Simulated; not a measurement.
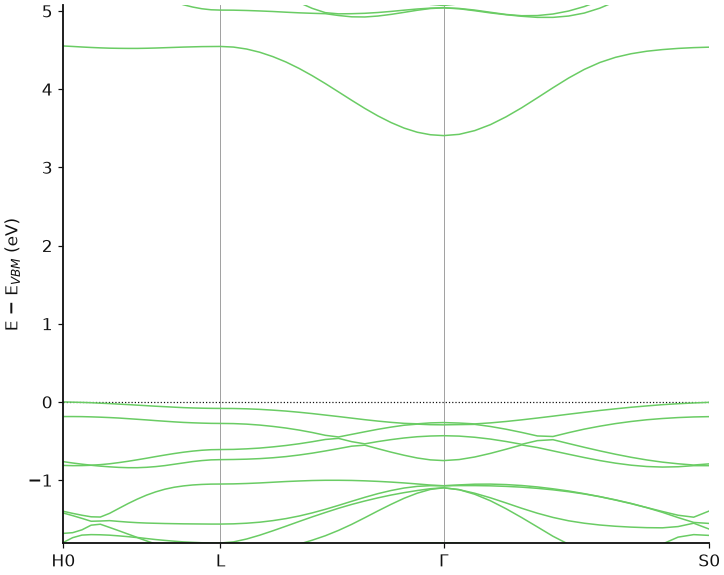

Band structure. Energies are counted from the top of the valence band.

Calculation on Rb₂BeSe₂O₆, space group R-3m (No. 166), 11 atoms in the cell.

Level of theory: DFT with LDA, PAW plane waves, no spin polarisation, 6×6×4 k mesh, Gaussian smearing of 0.069 eV.

Q: Read off the fundamental gap and say whether it is direct.

A: A wide-gap semiconductor or insulator. The gap along this path is 3.41 eV and indirect, from the valence-band top at H0 to the conduction-band bottom at Γ; the smallest direct gap is 3.67 eV, at Γ.

Q: What are the direct gaps at S0, H0 and L?

A: The direct gaps are 4.54 eV at S0, 4.55 eV at H0 and 4.63 eV at L.

Q: How much do the top valence band and the lowest conduction band disperse along the path?

A: The top valence band spans 0.3 eV and the lowest conduction band 1.1 eV; the flat valence band points to heavy, poorly mobile holes.

Q: How many bands meet at the valence-band top?

A: The top valence level at H0 is a single band, not degenerate (spin aside). The next level lies only 0.19 eV lower.

The structure was built from a prototype or by substitution, so it need not be a known phase. The atoms aren't at rest in this cell (largest force 2.5 eV/Å), so the relaxed material can differ.

Timing: the run behind this (11 atoms in its input) needed 2.4 min of wall time on one thread (processor not recorded). The program was a development build.
